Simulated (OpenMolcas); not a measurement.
# Excited-state calculation of As$_{2}$

System: As$_{2}$.
Method: CASPT2/ANO-RCC-VDZP, DKH2 (OpenMolcas 26.06).

The run did not end well. The geometry comes from this level: PBE0-D4/def2-TZVP.

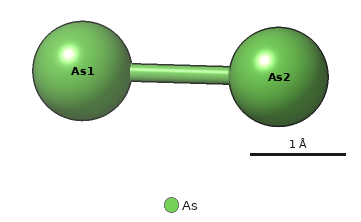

Fig. 1: The input geometry (ball-and-stick view, seen at an oblique angle; atoms are numbered from 1 in the order of the input). Bond lengths as drawn: As–As 2.09 Å.

Input file
```
&GATEWAY
Coord
2
bohr
As     0.00000000     0.00000000     0.00468652
As     0.00000000     0.00000000     3.95234329
Basis
ANO-RCC-VDZP
Group
NoSym
&SEWARD
&RASSCF
FileOrb
$CurrDir/step2.RasOrb
Spin
1
Nactel
10 0 0
Inactive
28
Ras2
8
CIRoot
3 3 1
OrbListing
Nothing
OrbAppear
Compact
&CASPT2
Multistate
all
```

Hardware: 1 thread of Arm Neoverse V2, 24 GiB of memory available, shared host.

Launched with:
```bash
export MOLCAS_MEM=2
pymolcas step12.inp > step12.log
```

What the program printed
```
--- Start Module: gateway ---

                                              &GATEWAY

                       available to each process: 2.0 MB of memory, 1 thread

---------------------------------------------------------------------------------------------
  Nr.	 Label		Type		Offset		Length	   Atime	  Address
---------------------------------------------------------------------------------------------
  1	FILETABL    	CHAR	-79114940302088	       26929           5	[0xaaaab6f49060]
  2	DBSC        	CHAR	    -238785368	     1456001          58	[0xf29f0aa2c010]
---------------------------------------------------------------------------------------------
Maximal available memory for Molcas = 517070
 ?mma_allo_?D: error: out-of-memory
 label: Shells
  available (kB):          517
  required  (kB):          792

--- Stop Module: gateway /rc=-6 ---

.########################.
.# Non-zero return code #.
.########################.

    Timing: Wall=0.03 User=0.02 System=0.01
```

Outcome

```json
{"quantity": "outcome", "value": "ended with an error"}
{"quantity": "peak memory", "value": "0.086 GiB"}
```

Some settings of this run were drawn to be unusual or wrong (mem set to 2 (from default)). The run ended with an error.

The OpenMolcas run behind this (2 atoms in its input) lasted 0.2 s of wall time on one thread of Arm Neoverse V2. The machine was shared, so the time is rough.
